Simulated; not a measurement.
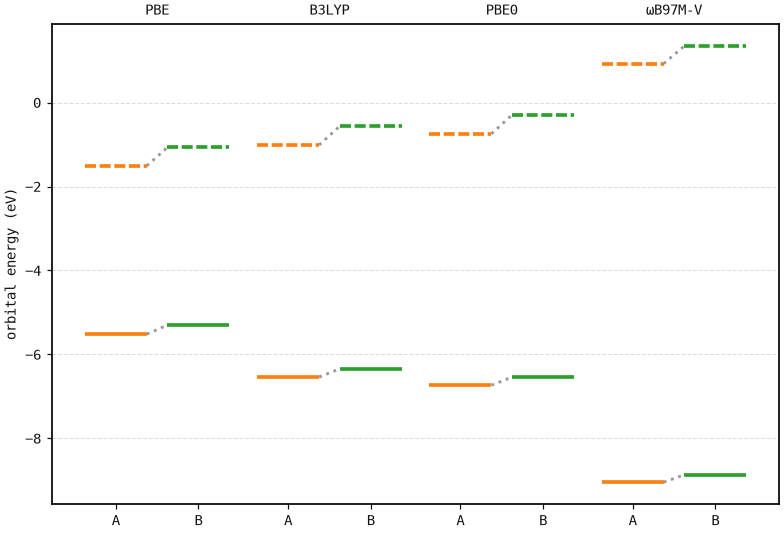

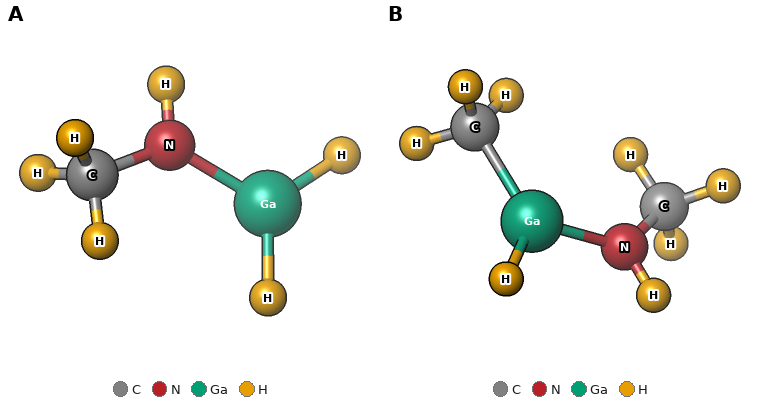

One change: A, CH₆GaN (SMILES C[NH][GaH2]), becomes B, C₂H₈GaN (SMILES C[NH][GaH][CH3]). H on Ga is replaced by CH₃. HOMO (solid) and LUMO (dashed) computed in def2-TZVPP at PBE0-D4/def2-TZVP geometries, both minima by their frequencies, gas phase. Empty levels above zero depend strongly on the basis.

Question: What does the change do to HOMO and LUMO?

Answer: PBE: the HOMO rises by 0.21 eV, the LUMO rises by 0.44 eV, and the separation goes from 4.01 to 4.23 eV. B3LYP: the HOMO rises by 0.20 eV, the LUMO rises by 0.45 eV, and the separation goes from 5.53 to 5.78 eV. PBE0: the HOMO rises by 0.19 eV, the LUMO rises by 0.45 eV, and the separation goes from 5.99 to 6.24 eV. ωB97M-V: the HOMO rises by 0.18 eV, the LUMO rises by 0.42 eV, and the separation goes from 9.97 to 10.21 eV.

Question: Do the functionals agree on the effect?

Answer: They agree on the direction for both levels; the HOMO shift lies between 0.18 and 0.21 eV and the LUMO shift between 0.42 and 0.45 eV, while the separations themselves differ by up to 6.0 eV between functionals.

Note: one conformer of each flexible molecule.
